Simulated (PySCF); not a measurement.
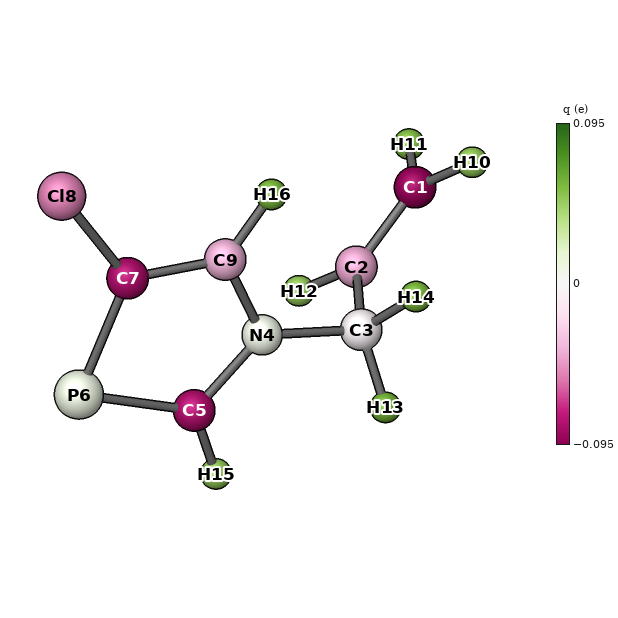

Atoms are coloured by their Hirshfeld charges. The geometry was computed by an optimisation with GFN2-xTB. No frequency run is at hand to confirm it as a minimum. Level of theory: PBE0/pcSseg-1, gas phase (PySCF 2.14.0).

List the Hirshfeld charges.

```csv
atom,value (e)
C1,−0.09
C2,−0.04
C3,0.00
N4,0.01
C5,−0.08
P6,0.01
C7,−0.08
Cl8,−0.05
C9,−0.04
H10,0.05
H11,0.05
H12,0.05
H13,0.06
H14,0.06
H15,0.05
H16,0.06
```

The geometry is semi-empirical. Around P such bond lengths and angles can be off by a tenth of an ångström or more and by several degrees, and values that hang on the shape move with them.

Run time: the PBE0/pcSseg-1 NMR shielding run behind this (16 atoms in its input) took 1.9 min (wall time) on one thread (processor not recorded).
